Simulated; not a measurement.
# Structural relaxation of Al-Ir Mackay icosahedron of 55 atoms (core-shell)

Wanted: the relaxed structure of Al-Ir Mackay icosahedron of 55 atoms (core-shell) and its electronic structure.

Main program and level: unnamed code; Kohn-Sham DFT, PBE, PAW (set soft_2), plane waves.

### Step 1. Starting point

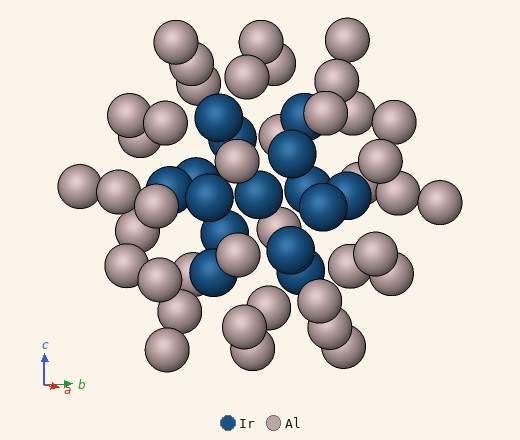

The starting structure, seen slightly off an axis (iridium blue, aluminium light grey).

The cell holds 55 atoms: 15 Ir and 40 Al. Cell: a = 19.744 Å, b = 19.744 Å, c = 19.744 Å, α = 90.0°, β = 90.0°, γ = 90.0°. It derives from Al and Ir. Mackay icosahedron of 55 atoms at a = 4.05 Å, 10 Å of vacuum, the 15 innermost atoms Ir; every coordinate displaced by a Gaussian of 0.05 Å. Vacuum lies along a, b and c.

Limits known from the start: The main run has no spin polarisation, so any moments at edges, vacancies or dangling bonds can't form in it. The electron count is odd and the run has no spin polarisation, so levels at the top are partly filled by construction. No spin–orbit coupling is included, so levels derived from the heavy atoms are approximate.

### Step 2. Relaxation

The atoms are relaxed in the fixed cell, aiming at the force tolerance of the input.

input.yaml

```yaml
crystal:
  lattice:
    - [19.74432, 0.0, 0.0]
    - [0.0, 19.74432, 0.0]
    - [0.0, 0.0, 19.74432]
  atoms:
    - { symbol: Ir, position: [0.49787, 0.50035, 0.49985] }
    - { symbol: Ir, position: [0.62189, 0.50367, 0.42172] }
    - { symbol: Ir, position: [0.62369, 0.50102, 0.57717] }
    - { symbol: Ir, position: [0.37629, 0.49662, 0.42539] }
    [... 45 atom lines left out ...]
    - { symbol: Al, position: [0.4252, 0.30179, 0.62321] }
    - { symbol: Al, position: [0.57805, 0.29715, 0.62507] }
    - { symbol: Al, position: [0.42312, 0.69784, 0.37548] }
    - { symbol: Al, position: [0.57378, 0.70337, 0.37723] }
    - { symbol: Al, position: [0.42345, 0.30495, 0.38073] }
    - { symbol: Al, position: [0.57723, 0.29503, 0.37213] }
kpoints:
  mp_grid: { grid: [1, 1, 1] }
hamiltonian:
  xc: pbe
scf:
  occupations: { method: fermi_dirac, width: 0.1 }
output:
  forces: true
relax:
  f_tol: 0.05
  max_steps: 40
```

Run with:

```
$ dft run input.yaml --threads 4 --pin off --max-ram 8192MiB --backend cpu --events-out ev --progress --plain --runs-dir out
```

Run time: 19 min. Hardware: 4 threads of Arm Neoverse V2, shared host; peak memory 5.9 GiB.

Notices of the run: open shared shell at semilocal close.

Step by step (22 of 33):

| step | energy less that of the first step (eV) | largest force component (eV/Å) |
| --- | --- | --- |
| 1 | 0.0000 | 2.7216 |
| 3 | -11.7464 | 0.7862 |
| 4 | -14.1020 | 0.4351 |
| 6 | -14.3961 | 0.1196 |
| 7 | -14.4134 | 0.1455 |
| 9 | -14.4282 | 0.0716 |
| 10 | -14.4351 | 0.0282 |
| 12 | -14.4360 | 0.0158 |
| 13 | -14.4363 | 0.0142 |
| 15 | -14.4405 | 0.0531 |
| 16 | -14.4465 | 0.0899 |
| 18 | -14.4688 | 0.0963 |
| 19 | -14.5226 | 0.1618 |
| 21 | -14.6302 | 0.3580 |
| 22 | -14.7486 | 0.2618 |
| 24 | -14.9757 | 0.4294 |
| 25 | -15.0797 | 0.2905 |
| 27 | -15.2218 | 0.1149 |
| 28 | -15.2780 | 0.1499 |
| 30 | -15.3741 | 0.1784 |
| 31 | -15.3747 | 0.1721 |
| 33 | -15.4268 | 0.0295 |

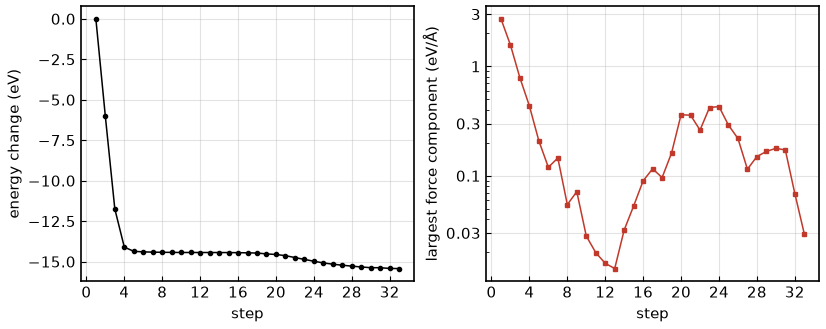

Energy and largest force along the relaxation.

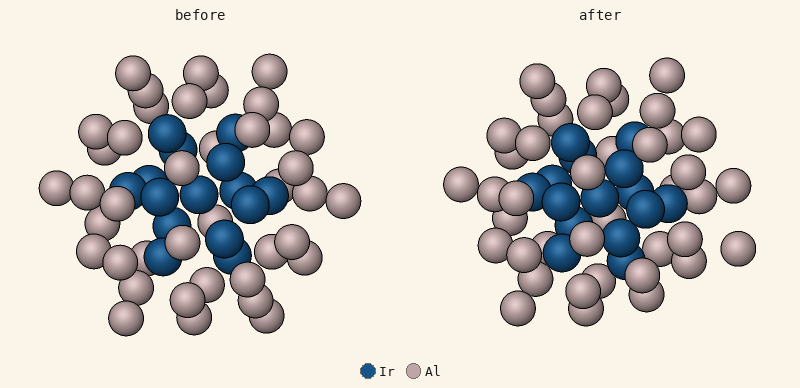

The structure before and after the relaxation, drawn at the same scale.

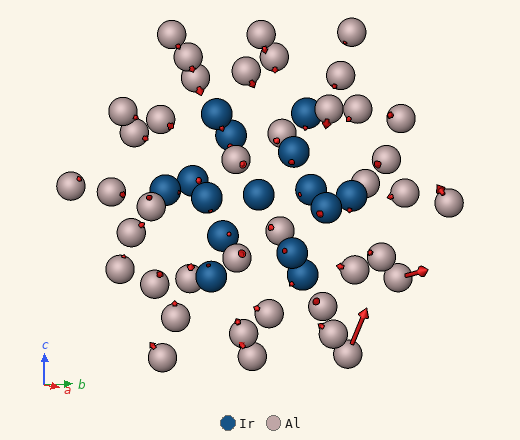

Displacements in the relaxation, scaled; the longest in the cell stands for 2.54 Å.

The atoms that moved most (Å):

| atom | dx | dy | dz | length |
| --- | --- | --- | --- | --- |
| Al31 | 1.043 | 0.447 | 2.272 | 2.540 |
| Al53 | 1.783 | 0.659 | 0.511 | 1.969 |
| Al22 | -0.591 | -0.190 | 0.557 | 0.834 |
| Al16 | -0.257 | 0.024 | -0.620 | 0.672 |
| Al19 | 0.397 | 0.026 | -0.484 | 0.627 |
| Al44 | -0.396 | 0.374 | 0.114 | 0.556 |
| Al32 | -0.051 | 0.271 | -0.455 | 0.532 |
| Al45 | -0.276 | 0.392 | -0.200 | 0.520 |

The relaxation changed the energy by -280 meV/atom, and atoms moved by 0.59 Å r.m.s., 2.5 Å at most.

### Step 3. Local order after relaxation

Normalised to the volume that the atoms fill. Pair distribution functions g(r), in bins of 0.2 Å:

| r (Å) | total | Al-Al | Al-Ir | Ir-Ir |
| --- | --- | --- | --- | --- |
| 2.50 | 1.75 | 0.33 | 3.67 | 1.55 |
| 2.70 | 6.92 | 5.52 | 6.46 | 19.40 |
| 2.90 | 2.60 | 3.13 | 0.70 | 8.90 |
| 3.10 | 0.41 | 0.54 | 0.10 | 1.10 |
| 3.30 | 0.07 | 0.07 | 0.08 | 0.00 |
| 3.50 | 0.03 | 0.06 | 0.00 | 0.00 |
| 3.70 | 0.60 | 0.06 | 1.37 | 0.36 |
| 3.90 | 0.95 | 0.10 | 2.06 | 1.04 |
| 4.10 | 0.12 | 0.04 | 0.24 | 0.00 |
| 4.30 | 0.32 | 0.46 | 0.20 | 0.00 |
| 4.50 | 1.76 | 1.36 | 1.57 | 5.60 |
| 4.70 | 0.78 | 0.46 | 0.96 | 2.12 |
| 4.90 | 0.89 | 0.90 | 1.00 | 0.22 |
| 5.10 | 1.26 | 0.64 | 2.31 | 0.19 |
| 5.30 | 1.62 | 0.96 | 2.46 | 1.85 |
| 5.50 | 0.30 | 0.31 | 0.25 | 0.52 |
| 5.70 | 0.18 | 0.24 | 0.12 | 0.00 |
| 5.90 | 0.06 | 0.06 | 0.06 | 0.00 |
| 6.10 | 0.10 | 0.06 | 0.18 | 0.00 |
| 6.30 | 0.82 | 0.71 | 1.07 | 0.25 |
| 6.50 | 0.27 | 0.29 | 0.26 | 0.25 |
| 6.70 | 0.24 | 0.24 | 0.30 | 0.00 |
| 6.90 | 0.75 | 0.48 | 1.16 | 0.44 |
| 7.10 | 0.77 | 0.90 | 0.75 | 0.00 |
| 7.30 | 0.43 | 0.55 | 0.34 | 0.00 |
| 7.50 | 0.08 | 0.13 | 0.03 | 0.00 |
| 7.70 | 0.29 | 0.52 | 0.05 | 0.00 |
| 7.90 | 0.12 | 0.11 | 0.17 | 0.00 |

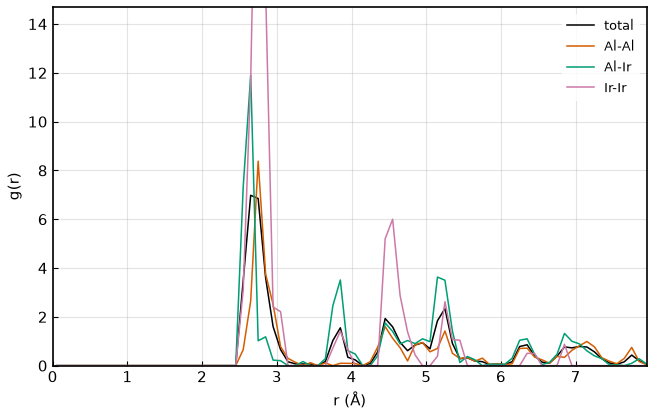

Pair distribution functions, with peaks cut at 14.

### Step 4. Single point at the relaxed geometry

One more single point at the end of the walk gives the fuller output and checks the residual forces.

input.yaml

```yaml
crystal:
  lattice:
    - [19.74432, 0.0, 0.0]
    - [0.0, 19.74432, 0.0]
    - [0.0, 0.0, 19.74432]
  atoms:
    - { symbol: Ir, position: [0.49898, 0.50174, 0.4934] }
    - { symbol: Ir, position: [0.60815, 0.50184, 0.42265] }
    - { symbol: Ir, position: [0.61179, 0.50368, 0.56307] }
    - { symbol: Ir, position: [0.38532, 0.49722, 0.42749] }
    [... 45 atom lines left out ...]
    - { symbol: Al, position: [0.43155, 0.31749, 0.61574] }
    - { symbol: Al, position: [0.57268, 0.31776, 0.61334] }
    - { symbol: Al, position: [0.41815, 0.67358, 0.38088] }
    - { symbol: Al, position: [0.6641, 0.73677, 0.40312] }
    - { symbol: Al, position: [0.42289, 0.30862, 0.39254] }
    - { symbol: Al, position: [0.56572, 0.3084, 0.38623] }
kpoints:
  mp_grid: { grid: [1, 1, 1] }
hamiltonian:
  xc: pbe
scf:
  occupations: { method: fermi_dirac, width: 0.1 }
output:
  forces: true
  populations: true
  dos:
    method: { smearing: { sigma: 0.15 } }
    de: 0.1
    projected:
      site_lists:
        Al: [Al]
        Ir: [Ir]
        core: [0, 1, 2, 3, 4, 5, 6, 7, 8, 9, 10, 11, 12, 14, 17]
  eigenvalues: true
  write_density: true
  write_potential: true
  volumetric_format: npy
```

It took 75 s on 4 threads; peak memory 6 GiB; 4.9 min of CPU time.

The program notes that the exchange-correlation potential is rough where the density is thin.

The run gave:

```yaml
free_energy: -200507.9232 eV
free_energy_per_atom: -3645.5986 eV/atom
scf_cycles: 11
r_m_s_force_component: 0.00733 eV/Å
longest_force: 0.03457 eV/Å
fermi_energy: -2.789 eV
levels_partly_filled_by_over_2_per_cent: 14
spilling_of_the_projection: 0.01265
```

Löwdin charges by element (they lack the spilled electrons, 0.086 e an atom on average):

| element | coordination | atoms | mean charge (e) | spread | least | most |
| --- | --- | --- | --- | --- | --- | --- |
| Al | all | 40 | 0.0384 | 0.0303 | -0.0493 | 0.116 |
| Ir | all | 15 | 0.214 | 0.0285 | 0.175 | 0.260 |

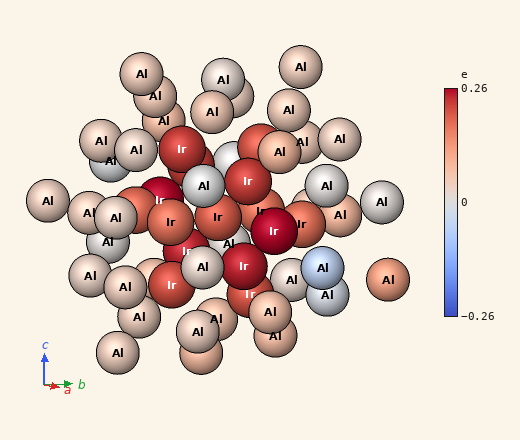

Atoms coloured by Löwdin charge.

By region:

| region | atoms | mean length of the force (eV/Å) |
| --- | --- | --- |
| core | 15 | 0.017 |

Density of states as counts of states in windows of 1 eV (from the Fermi level), total and the larger projections:

| from (eV) | to (eV) | total | core | Ir d | Al p | Al s |
| --- | --- | --- | --- | --- | --- | --- |
| -10 | -9 | 2.9 | 1.1 | 0.0 | 0.7 | 1.1 |
| -9 | -8 | 6.0 | 1.5 | 0.1 | 1.8 | 2.6 |
| -8 | -7 | 12.9 | 3.8 | 1.5 | 4.4 | 4.6 |
| -7 | -6 | 21.7 | 10.3 | 9.1 | 5.6 | 5.7 |
| -6 | -5 | 26.1 | 14.2 | 12.3 | 6.0 | 5.5 |
| -5 | -4 | 32.5 | 20.0 | 19.4 | 6.3 | 5.7 |
| -4 | -3 | 23.0 | 15.6 | 15.2 | 4.1 | 2.9 |
| -3 | -2 | 39.5 | 26.8 | 26.1 | 9.5 | 2.4 |
| -2 | -1 | 39.3 | 18.1 | 17.1 | 16.8 | 3.3 |
| -1 | 0 | 50.4 | 21.2 | 19.9 | 19.2 | 8.6 |
| 0 | 1 | 25.6 | 9.9 | 9.1 | 10.7 | 4.1 |
| 1 | 2 | 36.0 | 7.8 | 7.4 | 21.7 | 4.6 |
| 2 | 3 | 17.5 | 2.6 | 1.6 | 10.7 | 2.7 |

The stored curve holds about 255 of the 375 electrons; the rest, give or take the few that broadening carries across the Fermi level, lie in deeper levels below its range.

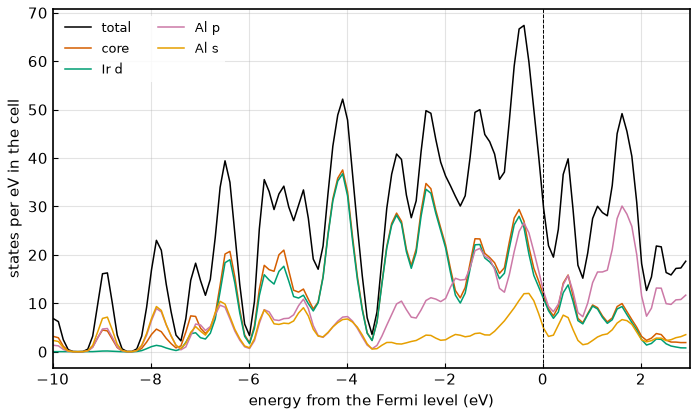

Total and projected density of states, with the broadening of the input.

The levels nearest the highest filled one (over half full), pooled over k-points and spins:

| level less the highest filled one (eV) | occupation |
| --- | --- |
| -0.176 | 1.85 |
| -0.154 | 1.82 |
| -0.105 | 1.72 |
| -0.0354 | 1.51 |
| -0.0168 | 1.43 |
| 0 | 1.36 |
| 0.103 | 0.868 |
| 0.185 | 0.504 |
| 0.295 | 0.201 |
| 0.440 | 0.051 |
| 0.485 | 0.033 |
| 0.530 | 0.021 |

Mean Löwdin charges: Al +0.04, Ir +0.21 e (they miss 1.3 % of the electrons, so they add up to more than the cell's charge). Among metals such projection charges depend strongly on the orbitals used and are no measure of ionicity.

### Step 5. What came out

```yaml
energy_change_in_the_relaxation: -280.5 meV/atom
r_m_s_displacement: 0.593 Å
largest_displacement: 2.54 Å
free_energy_per_atom: -3645.5986 eV/atom
r_m_s_force_component: 0.00733 eV/Å
wall_time_of_the_2_dft_runs: 20 min
```

What this shows: Relaxation lowers the energy by 280 meV/atom and moves atoms by 0.59 Å r.m.s. From the first step to the last the energy fell by 15.427 eV, and the largest move was 2.54 Å (Al31). 14 levels are partly filled, by over 2 % (at Γ alone): at this level the cell shows no clear gap.

[Logs are printed without paths, hosts, clocks, repeated set-up lines and the standing remarks that a program may print on its own settings, such as how far it seeks lower states.]

[Hosts, paths, dates, database ids (printed as entryN), source tags and the programs' standing remarks are cut or masked in the printed files.]
